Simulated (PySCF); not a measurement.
**Excited-state calculation, with input and output: Nb₆O₁₅**

Nb₆O₁₅, computed with TDA BHandHLYP/def2-SVPD, vertical, gas phase, core orbitals frozen in the response, virtual orbitals cut by energy (PySCF 2.14.0).

The geometry comes from this level: GFN1-xTB.

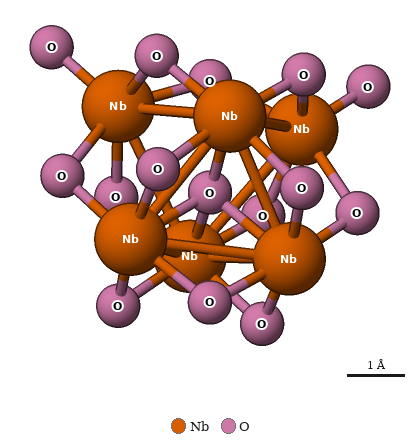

Fig. 1: The structure as given in the input (ball-and-stick view, seen at a tilt). Sticks mark near contacts. Bond lengths as drawn: Nb–Nb 2.79 to 2.98 Å and Nb–O 1.69 to 2.07 Å.

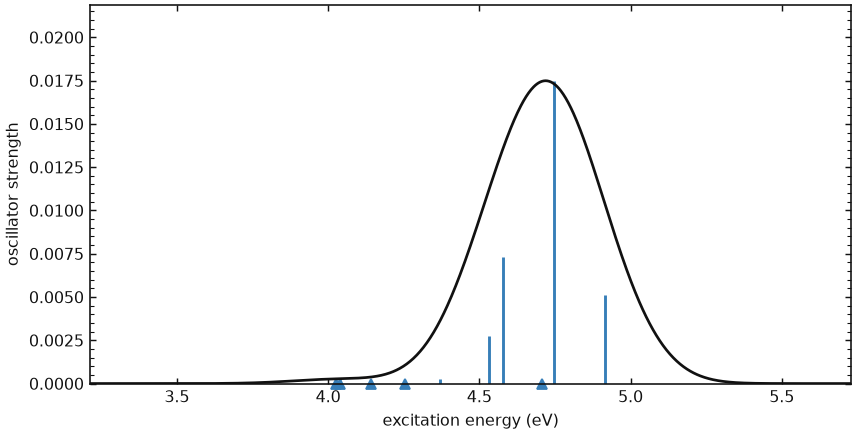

Fig. 2: Computed excitations as sticks (degenerate states added up, dark ones marked on the axis), with a Gaussian envelope of 0.35 eV full width at half maximum, scaled to the tallest. Of the 10 states the lowest lies at 4.03 eV (f = 0.000); the strongest line is at 4.75 eV, or 261 nm (f = 0.017).

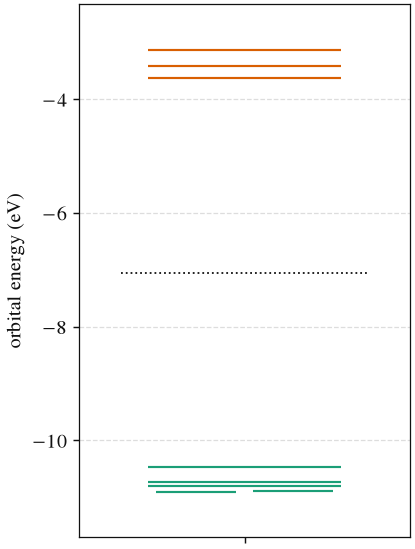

Fig. 3: Orbital energies near the frontier; the dotted line parts filled from empty levels, and levels within 0.02 eV of each other stand side by side. Highest filled −10.47 eV, lowest empty −3.64 eV, 6.83 eV apart.

The input and output of the run follow.

Input file
```
{"job": {"kind": "uv", "basis": "def2-SVPD", "grid": 1, "kgrid": 0, "vcut": 2.5, "nstates": 10, "ntriplets": 0, "tda": true, "delta": ["ip_vertical"], "pop": false, "xc": "BHandHLYP"}, "charge": 0, "multiplicity": 1}
Nb    -1.897763     0.136345     0.143165
Nb    -0.006111     0.162458    -2.163891
Nb     0.003653     0.180308     2.189504
Nb     1.897827     0.144047     0.134340
Nb     0.004593    -2.163303     0.164419
Nb    -0.003225     2.190343     0.179868
O     -1.914984     0.235144    -1.629316
O     -1.915228    -1.633710     0.232244
O     -1.848917     0.234775     2.054172
O     -1.844966     2.064251     0.230556
O      0.000072     0.244820     0.243948
O     -0.009870     0.160916    -3.856649
O     -0.000213    -1.610993    -1.609725
O      1.912785     0.231771    -1.636038
O      0.003612     2.151436    -1.595683
O     -0.003631    -1.596214     2.146984
O      1.842643     0.232006     2.067230
O     -0.000025     2.076835     2.072222
O      1.916998    -1.627588     0.235605
O      1.851466     2.051898     0.233479
O      0.005931    -3.856079     0.162582
```

The first line tells a small driver script what to run in PySCF; the rest is the geometry in Å.

Launched with:
```bash
OMP_NUM_THREADS=2 python <driver script> task.json out
```

What the program printed
```
nearly dependent basis: matrix products in double precision
start: PBE on a coarse grid of 114980 points
cycle   1  E = -1437.4722426768  dE = -7.236e+00  |g| = 1.193e+01  |ddm| = 9.480e+01
cycle   2  E = -639.9202499222  dE =  7.976e+02  |g| = 4.328e+01  |ddm| = 5.006e+04
cycle   3  E = -1400.3636563608  dE = -7.604e+02  |g| = 1.494e+01  |ddm| = 4.987e+04
cycle   4  E = -1362.8179211367  dE =  3.755e+01  |g| = 1.866e+01  |ddm| = 3.972e+02
cycle   5  E = -1437.5116783473  dE = -7.469e+01  |g| = 1.219e+01  |ddm| = 2.912e+02
cycle   6  E = -1459.4981019402  dE = -2.199e+01  |g| = 6.234e+00  |ddm| = 1.225e+02
cycle   7  E = -1451.1894514547  dE =  8.309e+00  |g| = 9.064e+00  |ddm| = 3.686e+01
cycle   8  E = -1465.0019749896  dE = -1.381e+01  |g| = 4.224e+00  |ddm| = 3.033e+01
cycle   9  E = -1446.7093991989  dE =  1.829e+01  |g| = 9.259e+00  |ddm| = 2.422e+01
cycle  10  E = -1467.8034255858  dE = -2.109e+01  |g| = 2.711e+00  |ddm| = 1.719e+01
cycle  11  E = -1466.1174725566  dE =  1.686e+00  |g| = 3.523e+00  |ddm| = 1.520e+01
cycle  12  E = -1468.9888133172  dE = -2.871e+00  |g| = 1.448e+00  |ddm| = 7.955e+00
cycle  13  E = -1469.3221316217  dE = -3.333e-01  |g| = 6.906e-01  |ddm| = 4.892e+00
cycle  14  E = -1469.3734273524  dE = -5.130e-02  |g| = 4.468e-01  |ddm| = 2.971e+00
cycle  15  E = -1469.3991844168  dE = -2.576e-02  |g| = 2.749e-01  |ddm| = 2.190e+00
cycle  16  E = -1469.3937701142  dE =  5.414e-03  |g| = 3.257e-01  |ddm| = 2.240e+00
cycle  17  E = -1469.4138708782  dE = -2.010e-02  |g| = 5.756e-02  |ddm| = 1.255e+00
cycle  18  E = -1469.4142053474  dE = -3.345e-04  |g| = 4.033e-02  |ddm| = 2.771e-01
cycle  19  E = -1469.4144461603  dE = -2.408e-04  |g| = 2.129e-02  |ddm| = 1.761e-01
cycle  20  E = -1469.4145342125  dE = -8.805e-05  |g| = 6.030e-03  |ddm| = 1.001e-01
final grid: 114980 points
cycle  21  E = -1468.8403284052  dE = -1.058e-02  |g| = 7.512e-01  |ddm| = 9.439e+00
cycle  22  E = -1468.3091877472  dE =  5.311e-01  |g| = 1.891e+00  |ddm| = 2.015e+01
cycle  23  E = -1468.9361752758  dE = -6.270e-01  |g| = 2.175e-01  |ddm| = 1.223e+01
cycle  24  E = -1468.9442798992  dE = -8.105e-03  |g| = 6.166e-02  |ddm| = 1.324e+00
cycle  25  E = -1468.9448223236  dE = -5.424e-04  |g| = 3.315e-02  |ddm| = 3.671e-01
cycle  26  E = -1468.9450297310  dE = -2.074e-04  |g| = 7.777e-03  |ddm| = 1.775e-01
cycle  27  E = -1468.9450400901  dE = -1.036e-05  |g| = 3.522e-03  |ddm| = 5.154e-02
cycle  28  E = -1468.9450427396  dE = -2.650e-06  |g| = 1.083e-03  |ddm| = 2.912e-02
cycle  29  E = -1468.9450430700  dE = -3.304e-07  |g| = 4.840e-04  |ddm| = 6.382e-03
cycle  30  E = -1468.9450431334  dE = -6.340e-08  |g| = 1.932e-04  |ddm| = 7.056e-03
cycle  31  E = -1468.9450431409  dE = -7.499e-09  |g| = 1.393e-04  |ddm| = 2.257e-03
cycle  32  E = -1468.9450431474  dE = -6.525e-09  |g| = 4.059e-05  |ddm| = 8.703e-04
converged SCF energy = -1468.9450431474
Vertical ionisation energy (delta-SCF) = 10.6359 eV   <S^2> = 0.877

Static polarisability (au): isotropic 198.962, principal 173.553 207.175 216.157

Singlet excitations
state   eV       nm        f      main configurations
  1   4.0253    308.0   0.00018   H-1->L 0.50, H-2->L+1 0.27
  2   4.0390    307.0   0.00018   H-2->L 0.52, H-1->L+1 0.27
  3   4.1417    299.4   0.00000   H-3->L 0.63, H-6->L 0.12
  4   4.2553    291.4   0.00000   H-3->L+1 0.54, H-6->L+1 0.10
  5   4.3686    283.8   0.00026   H-1->L+2 0.58, H-1->L+3 0.12, H-9->L+2 0.10
  6   4.5327    273.5   0.00274   H-2->L+1 0.34, H-1->L 0.24
  7   4.5787    270.8   0.00731   H-1->L+1 0.39, H-2->L 0.21, H-4->L 0.09
  8   4.7061    263.5   0.00002   H-2->L+2 0.58, H-2->L+3 0.17
  9   4.7470    261.2   0.01749   H-3->L+2 0.38, H-10->L+2 0.14
 10   4.9168    252.2   0.00510   H-6->L 0.27, H-1->L+7 0.09
```

Key numbers

- outcome: converged
- total energy: −1468.945043 hartree
- HOMO: −10.47 eV
- LUMO: −3.64 eV
- dipole moment: 8.69 D
- mean polarisability: 198.96 a.u.
- vertical ionisation energy: 10.64 eV
- lowest excitation: 4.03 eV
- hardware: 2 CPU threads, shared host
- wall time: 14 min (CPU time 27 min)
- peak memory: 2.3 GiB

Settings chosen away from the usual ones: BHandHLYP/def2-SVPD; 10 states, TDA, virtual cutoff 2.5. Spin–orbit coupling is left out, which matters for the heavy atoms.

Hardware: 2 threads of Arm Neoverse V1. The machine was shared with other jobs.
